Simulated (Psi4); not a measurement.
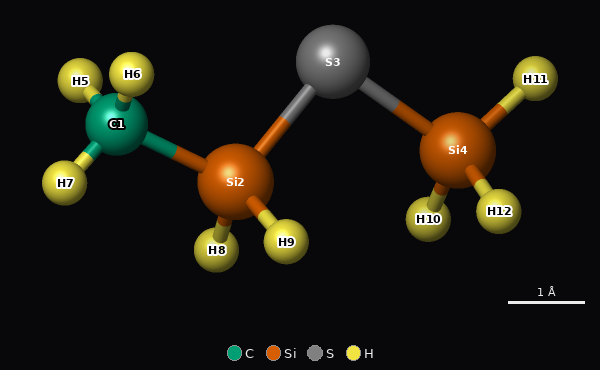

Figure 1. The input geometry (ball-and-stick view, seen at a tilt; atoms are numbered from 1 in the order of the input). Bond lengths as drawn: C–H 1.09 Å, C–Si 1.86 Å, H–Si 1.48 to 1.49 Å and S–Si 2.13 to 2.14 Å.

## Run report: CH$_{8}$SSi$_{2}$, energy and gradient calculation

CH$_{8}$SSi$_{2}$, computed with r2SCAN/6-31G*, RKS (Psi4 1.11).

The geometry comes from this level: PBE0-D4/def2-TZVP.

Input file (job.inp):
```
memory 1600 mb

molecule geom {
  C     -0.320700     2.321300     0.535100
  Si    -0.502800     0.565000    -0.057000
  S      1.299900    -0.479600     0.449000
  Si     0.784500    -2.390700    -0.346300
  H      0.531800     2.804600     0.053700
  H     -0.169600     2.350600     1.616100
  H     -1.220900     2.893600     0.297300
  H     -0.708700     0.509400    -1.529600
  H     -1.661400    -0.106700     0.591200
  H      0.531600    -2.309100    -1.807900
  H      1.942300    -3.279500    -0.084200
  H     -0.429000    -2.934200     0.316600
  units angstrom
  symmetry c1
}

set basis 6-31G*
set scf_type df
set guess sad

gradient('r2scan')
```

Run as:
```bash
psi4 job.inp job.out -n 1
```

Output:
```
Psi4 1.11 release

gradient() will perform analytic gradient computation.

   => Loading Basis Set <=

    Name: 6-31G*
    Role: ORBITAL
    Keyword: BASIS

         ---------------------------------------------------------
                                   SCF
                              RKS Reference
                        1 Threads,   1525 MiB Core
         ---------------------------------------------------------

  ==> Geometry <==

    Molecular point group: c1
    Full point group: C1

    Geometry (in Angstrom), charge = 0, multiplicity = 1:

       Center              X                  Y                   Z               Mass
    ------------   -----------------  -----------------  -----------------  -----------------
         C           -0.731855089614     2.679000396525     0.452290397780    12.000000000000
         SI          -0.913955089614     0.922700396525    -0.139809602220    27.976926534650
         S            0.888744910386    -0.121899603475     0.366190397780    31.972071174400
         SI           0.373344910386    -2.032999603475    -0.429109602220    27.976926534650
         H            0.120644910386     3.162300396525    -0.029109602220     1.007825032230
         H           -0.580755089614     2.708300396525     1.533290397780     1.007825032230
         H           -1.632055089614     3.251300396525     0.214490397780     1.007825032230
         H           -1.119855089614     0.867100396525    -1.612409602220     1.007825032230
         H           -2.072555089614     0.251000396525     0.508390397780     1.007825032230
         H            0.120444910386    -1.951399603475    -1.890709602220     1.007825032230
         H            1.531144910386    -2.921799603475    -0.167009602220     1.007825032230
         H           -0.840155089614    -2.576499603475     0.233790397780     1.007825032230

  Running in c1 symmetry.

  Rotational constants: A =      0.29047  B =      0.05341  C =      0.04698 [cm^-1]
  Rotational constants: A =   8708.04722  B =   1601.22957  C =   1408.57269 [MHz]
  Nuclear repulsion =  277.993902804232334

  Charge       = 0
  Multiplicity = 1
  Electrons    = 58
  Nalpha       = 29
  Nbeta        = 29

  ==> Algorithm <==

  SCF Algorithm Type is DF.
  DIIS enabled.
  MOM disabled.
  Fractional occupation disabled.
  Guess Type is SAD.
  Energy threshold   = 1.00e-08
  Density threshold  = 1.00e-08
  Integral threshold = 1.00e-12

  ==> Primary Basis <==

  Basis Set: 6-31G*
    Blend: 6-31G*
    Number of shells: 46
    Number of basis functions: 88
    Number of Cartesian functions: 88
    Spherical Harmonics?: false
    Max angular momentum: 2

  ==> DFT Potential <==

   => LibXC <=

    Version 7.1.2

   => Composite Functional: R2SCAN <=

    r2SCAN Meta-GGA XC Functional  (0.1021/acs.jpclett.0c02405)

    Deriv               =              1
    GGA                 =           TRUE
    Meta                =           TRUE

    Exchange Hybrid     =          FALSE
    MP2 Hybrid          =          FALSE

   => Exchange Functionals <=

    1.0000   XC_MGGA_X_R2SCAN

   => Correlation Functionals <=

    1.0000   XC_MGGA_C_R2SCAN

   => LibXC Density Thresholds  <==

    XC_MGGA_C_R2SCAN:  1.00E-15
    XC_MGGA_X_R2SCAN:  1.00E-11

   => Molecular Quadrature <=

    Radial Scheme          =       TREUTLER
    Pruning Scheme         =           NONE
    Nuclear Scheme         =       TREUTLER

    Blocking Scheme        =         OCTREE
    BS radius alpha        =              1
    Pruning alpha          =              1
    Radial Points          =             75
    Spherical Points       =            302
    Total Points           =         257587
    Total Blocks           =           1960
    Max Points             =            256
    Max Functions          =             86
    Weights Tolerance      =       1.00E-15

   => Loading Basis Set <=

    Name: (6-31G* AUX)
    Role: JKFIT
    Keyword: DF_BASIS_SCF

  ==> Integral Setup <==

  DFHelper Memory: AOs need 0.042 GiB; user supplied 0.042 GiB.
  SCF_SUBTYPE=INCORE selected. In-core MEM_DF algorithm will be used.
  Using in-core AOs.

  ==> MemDFJK: Density-Fitted J/K Matrices <==

    J tasked:                   Yes
    K tasked:                    No
    wK tasked:                   No
    Memory [MiB]:                43
    Algorithm:                 Core
    Schwarz Cutoff:           1E-12
    Mask sparsity (%):       4.0031
    Fitting Condition:        1E-10

   => Auxiliary Basis Set <=

  Basis Set: (6-31G* AUX)
    Blend: CC-PVDZ-JKFIT
    Number of shells: 204
    Number of basis functions: 671
    Number of Cartesian functions: 671
    Spherical Harmonics?: false
    Max angular momentum: 3

  Cached 50.0% of DFT collocation blocks in 0.613 [GiB].

  Minimum eigenvalue in the overlap matrix is 6.9027956162E-03.
  Reciprocal condition number of the overlap matrix is 1.0937894673E-03.
    Using symmetric orthogonalization.

  ==> Pre-Iterations <==

  SCF Guess: Superposition of Atomic Densities via on-the-fly atomic UHF (no occupation information).

   -------------------------
    Irrep   Nso     Nmo
   -------------------------
     A         88      88
   -------------------------
    Total      88      88
   -------------------------

  ==> Iterations <==

                           Total Energy        Delta E     RMS |[F,P]|

   @DF-RKS iter SAD: -1019.48234981634619   -1.01948e+03   0.00000e+00
   @DF-RKS iter   1: -1019.73040846834022   -2.48059e-01   7.64329e-03 ADIIS/DIIS
   @DF-RKS iter   2: -1019.61204064370565    1.18368e-01   8.79296e-03 ADIIS/DIIS
   @DF-RKS iter   3: -1019.97622917689591   -3.64189e-01   9.15932e-04 ADIIS/DIIS
   @DF-RKS iter   4: -1019.98039300668700   -4.16383e-03   3.37124e-04 ADIIS/DIIS
   @DF-RKS iter   5: -1019.98100598071983   -6.12974e-04   6.76967e-05 DIIS
   @DF-RKS iter   6: -1019.98102739724925   -2.14165e-05   2.39314e-05 DIIS
   @DF-RKS iter   7: -1019.98103032648180   -2.92923e-06   6.00356e-06 DIIS
   @DF-RKS iter   8: -1019.98103051148473   -1.85003e-07   1.78618e-06 DIIS
   @DF-RKS iter   9: -1019.98103052939518   -1.79105e-08   4.02317e-07 DIIS
   @DF-RKS iter  10: -1019.98103053022703   -8.31847e-10   6.24374e-08 DIIS
   @DF-RKS iter  11: -1019.98103053024909   -2.20552e-11   7.72504e-09 DIIS
  Energy and wave function converged.

  ==> Post-Iterations <==

   Electrons on quadrature grid:
      Ntotal   =   58.0000073899 ; deviation = 7.390e-06

    Orbital Energies [Eh]
    ---------------------

    Doubly Occupied:

       1A    -88.533841     2A    -65.853810     3A    -65.853524
       4A    -10.041858     5A     -7.839432     6A     -5.784701
       7A     -5.782711     8A     -5.777820     9A     -5.225465
      10A     -5.223372    11A     -3.568458    12A     -3.566750
      13A     -3.566048    14A     -3.565862    15A     -3.564073
      16A     -3.563711    17A     -0.699500    18A     -0.670920
      19A     -0.507775    20A     -0.474560    21A     -0.392231
      22A     -0.391545    23A     -0.347004    24A     -0.344844
      25A     -0.336456    26A     -0.316396    27A     -0.299404
      28A     -0.285722    29A     -0.233200

    Virtual:

      30A     -0.010057    31A      0.005602    32A      0.015559
      33A      0.045283    34A      0.081893    35A      0.093681
      36A      0.098795    37A      0.102490    38A      0.127652
      39A      0.147129    40A      0.164172    41A      0.206012
      42A      0.224222    43A      0.229232    44A      0.233266
      45A      0.255518    46A      0.293181    47A      0.338742
      48A      0.357559    49A      0.370987    50A      0.429398
      51A      0.472540    52A      0.486243    53A      0.500724
      54A      0.515803    55A      0.558081    56A      0.566217
      57A      0.628677    58A      0.662493    59A      0.664597
      60A      0.684420    61A      0.687378    62A      0.704395
      63A      0.737181    64A      0.752704    65A      0.827034
      66A      0.843084    67A      0.870508    68A      0.891932
      69A      0.898532    70A      0.935793    71A      0.972386
      72A      0.994200    73A      1.082978    74A      1.134707
      75A      1.159652    76A      1.186188    77A      1.193521
      78A      1.245787    79A      1.272652    80A      1.721933
      81A      1.723039    82A      2.198422    83A      2.266556
      84A      2.268553    85A      2.955021    86A      3.006243
      87A      4.019135    88A      4.273003

    Final Occupation by Irrep:
              A
    DOCC [    29 ]
    NA   [    29 ]
    NB   [    29 ]

  @DF-RKS Final Energy: -1019.98103053024909

   => Energetics <=

    Nuclear Repulsion Energy =            277.9939028042323343
    One-Electron Energy =               -1962.3444629559412533
    Two-Electron Energy =                 740.2282881046435250
    DFT Exchange-Correlation Energy =     -75.8587584831836210
    Empirical Dispersion Energy =           0.0000000000000000
    VV10 Nonlocal Energy =                  0.0000000000000000
    Total Energy =                      -1019.9810305302490860

Computation Completed

Properties will be evaluated at   0.000000,   0.000000,   0.000000 [a0]

Properties computed using the SCF density matrix

 Multipole Moments:

 ------------------------------------------------------------------------------------
     Multipole            Electronic (a.u.)      Nuclear  (a.u.)        Total (a.u.)
 ------------------------------------------------------------------------------------

 L = 1.  Multiply by 2.5417464519 to convert [e a0] to [Debye]
 Dipole X            :          3.7023827           -4.1817659           -0.4793832
 Dipole Y            :         -2.3345263            2.5884013            0.2538751
 Dipole Z            :          0.9933013           -1.1363999           -0.1430986
 Magnitude           :                                                    0.5610152

 ------------------------------------------------------------------------------------

	total time  =         17 seconds =       0.28 minutes

         ------------------------------------------------------------
                                   SCF GRAD
         ------------------------------------------------------------

  ==> Geometry <==

    Molecular point group: c1
    Full point group: C1

    Geometry (in Angstrom), charge = 0, multiplicity = 1:

       Center              X                  Y                   Z               Mass
    ------------   -----------------  -----------------  -----------------  -----------------
         C           -0.731855089614     2.679000396525     0.452290397780    12.000000000000
         SI          -0.913955089614     0.922700396525    -0.139809602220    27.976926534650
         S            0.888744910386    -0.121899603475     0.366190397780    31.972071174400
         SI           0.373344910386    -2.032999603475    -0.429109602220    27.976926534650
         H            0.120644910386     3.162300396525    -0.029109602220     1.007825032230
         H           -0.580755089614     2.708300396525     1.533290397780     1.007825032230
         H           -1.632055089614     3.251300396525     0.214490397780     1.007825032230
         H           -1.119855089614     0.867100396525    -1.612409602220     1.007825032230
         H           -2.072555089614     0.251000396525     0.508390397780     1.007825032230
         H            0.120444910386    -1.951399603475    -1.890709602220     1.007825032230
         H            1.531144910386    -2.921799603475    -0.167009602220     1.007825032230
         H           -0.840155089614    -2.576499603475     0.233790397780     1.007825032230

  Nuclear repulsion =  277.993902804232334

  ==> Basis Set <==

  Basis Set: 6-31G*
    Blend: 6-31G*
    Number of shells: 46
    Number of basis functions: 88
    Number of Cartesian functions: 88
    Spherical Harmonics?: false
    Max angular momentum: 2

  ==> DFJKGrad: Density-Fitted SCF Gradients <==

    Gradient:                    1
    J tasked:                  Yes
    K tasked:                   No
    wK tasked:                  No
    Integrals threads:           1
    Memory [MiB]:             1144
    Schwarz Cutoff:          1E-12
    Fitting Condition:       1E-10

   => Auxiliary Basis Set <=

  Basis Set: (6-31G* AUX)
    Blend: CC-PVDZ-JKFIT
    Number of shells: 204
    Number of basis functions: 671
    Number of Cartesian functions: 671
    Spherical Harmonics?: false
    Max angular momentum: 3

  ==> DFT Potential <==

   => LibXC <=

    Version 7.1.2

   => Composite Functional: R2SCAN <=

    r2SCAN Meta-GGA XC Functional  (0.1021/acs.jpclett.0c02405)

    Deriv               =              1
    GGA                 =           TRUE
    Meta                =           TRUE

    Exchange Hybrid     =          FALSE
    MP2 Hybrid          =          FALSE

   => Exchange Functionals <=

    1.0000   XC_MGGA_X_R2SCAN

   => Correlation Functionals <=

    1.0000   XC_MGGA_C_R2SCAN

   => LibXC Density Thresholds  <==

    XC_MGGA_C_R2SCAN:  1.00E-15
    XC_MGGA_X_R2SCAN:  1.00E-11

   => Molecular Quadrature <=

    Radial Scheme          =       TREUTLER
    Pruning Scheme         =           NONE
    Nuclear Scheme         =       TREUTLER

    Blocking Scheme        =         OCTREE
    BS radius alpha        =              1
    Pruning alpha          =              1
    Radial Points          =             75
    Spherical Points       =            302
    Total Points           =         257587
    Total Blocks           =           1960
    Max Points             =            256
    Max Functions          =             86
    Weights Tolerance      =       1.00E-15

  -Total Gradient:
     Atom            X                  Y                   Z
    ------   -----------------  -----------------  -----------------
       1        0.000374148548    -0.000045607463     0.000110482574
       2        0.001276519617     0.000371587865     0.000710780782
       3       -0.002525403491    -0.000495755224    -0.001276536216
       4       -0.001243200027     0.002049942221    -0.000017982098
       5       -0.001950316656    -0.001617165334     0.000896425008
       6       -0.000378038443    -0.000604972771    -0.002544630891
       7        0.001925310903    -0.001983077574     0.000286038431
       8        0.000587832265     0.000210853177     0.001297936658
       9        0.001292517690     0.000664432236    -0.000229734118
      10        0.000470034281     0.000312049062     0.001264402521
      11       -0.000315232765     0.000846851255     0.000108361925
      12        0.001101501194     0.000725204681    -0.000195450342

	total time  =          3 seconds =       0.05 minutes

    Psi4 run time: 0:00:19.74
```

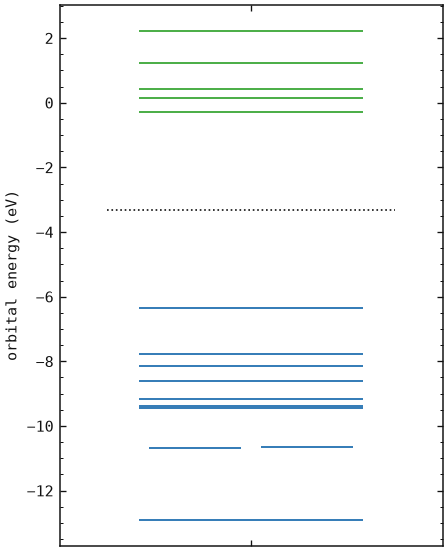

Figure 2. Orbital energies near the frontier; the dotted line parts filled from empty levels, and levels within 0.02 eV of each other stand side by side. Highest filled −6.35 eV, lowest empty −0.27 eV, 6.08 eV apart.

Summary:

- outcome: converged
- total energy: −1019.981031 hartree
- basis functions: 88
- largest force: 0.148 eV/Å
- HOMO: −6.35 eV
- LUMO: −0.27 eV
- dipole moment: 1.43 D
- hardware: 1 thread of Intel Xeon (Sapphire Rapids), 16 GiB of memory available, shared host
- wall time: 21 s
- peak memory: 0.89 GiB
